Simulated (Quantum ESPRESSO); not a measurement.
# Unfolded bands of a ZnS–CdS alloy

An alloy of ZnS and CdS with 25 % of CdS (Zn₃CdS₄, 16 atoms in one periodic arrangement; its atoms are relaxed, its cell lies between those of the end members). It has the zinc-blende structure, where CdS usually takes the wurtzite one. Each dot is a level of the alloy's cell, equal ones taken together; its area is the share that it holds at that wave vector k of the small cell. Calculated in Quantum ESPRESSO with the LDA functional (a plane-wave cutoff of 544 eV and 4 × 4 × 4 k-points). Zero is the highest filled state on the path.

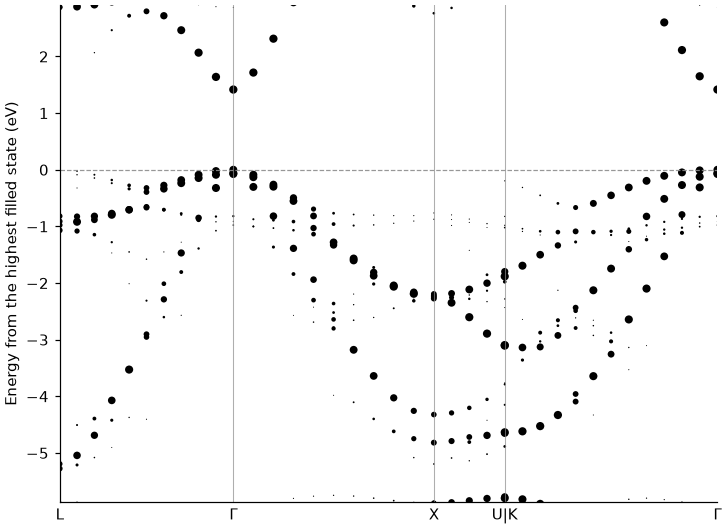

Listed are the band edges at the labelled points, among levels that hold over a fifth of a state. Levels within 0.08 eV are counted together, so the share can exceed one. Of the labelled points, Γ has the lowest empty level, at 1.42 eV.

| point | highest filled level (eV) | small-cell states held | lowest empty level (eV) | small-cell states held  |
| --- | --- | --- | --- | --- |
| L | −0.82 | 0.46 | 2.87 | 0.89 |
| Γ | 0.00 | 2.77 | 1.42 | 0.98 |
| X | −2.19 | 1.46 | 3.19 | 0.89 |
| U | −1.80 | 0.75 | 3.87 | 0.75 |
| K | −1.88 | 0.96 | 3.65 | 0.26 |

One arrangement and one direction of each kind are shown; averaging over many would merge split levels into broadened bands. The functional's gaps are too small as a rule. Spin–orbit coupling is left out.

Wall times in the study that this comes from, which may hold more runs than are used here (Quantum ESPRESSO's pw.x, LDA, Zn3CdS4, 16 atoms, cutoff 544.2 eV), all on 8 MPI ranks of Arm Neoverse V2, shared host:

| run | k-mesh | wall time |
| --- | --- | --- |
| SCF | 4×4×4 | 2.2 min |
| bands at fixed density | – | 4 min |

Each time is that of one step. Some steps read the files of earlier runs, which need not all be listed here.

[This study's Quantum ESPRESSO runs used version 7.5.]
